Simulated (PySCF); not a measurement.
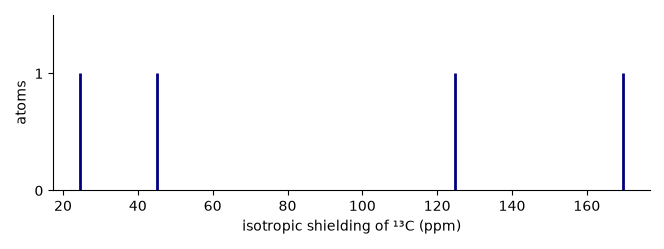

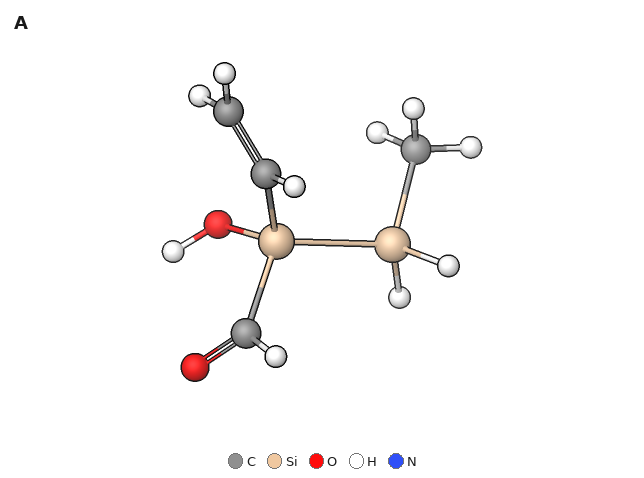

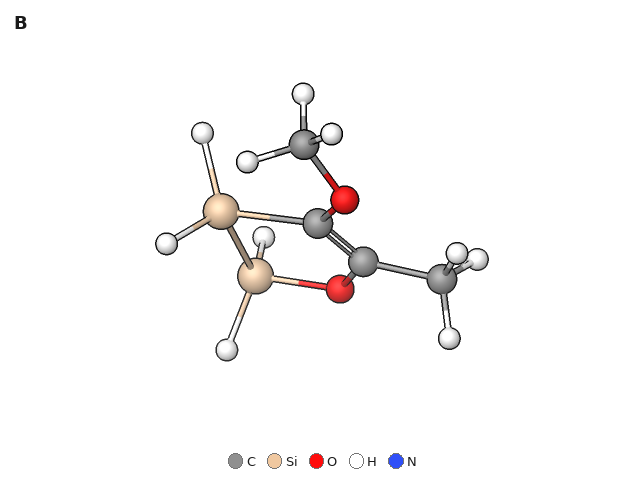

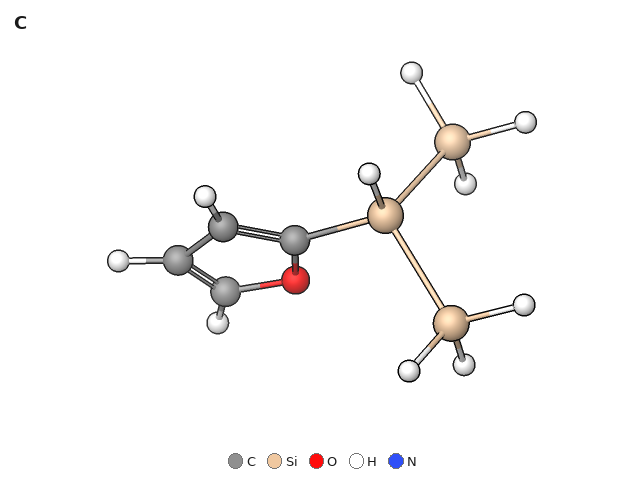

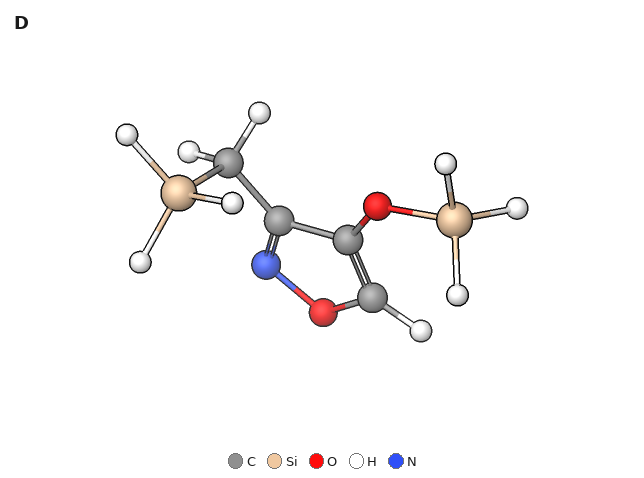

The sticks are computed shieldings of one of the molecules, for one fixed geometry (GFN2-xTB) with near-equal lines merged to their mean. Low shielding means a high chemical shift. Method: GIAO PBE0/pcSseg-1 NMR shielding, non-relativistic, gas phase (PySCF 2.14.0).

Match the spectrum to a structure.

Answer. B, `COC1=C(C)O[SiH2][SiH2]1`. Its 4 C atoms give lines at 24.6, 45.1, 124.8, 169.6 ppm.

The geometry is semi-empirical. Around Si such bond lengths and angles can be off by a tenth of an ångström or more and by several degrees, and values that hang on the shape move with them.

Cost: 4 timed runs behind this (PBE0/pcSseg-1 NMR shielding; inputs of 18 atoms) needed 67 to 81 s of wall time each, on one thread of Arm Neoverse N1. The hosts were shared with other jobs.
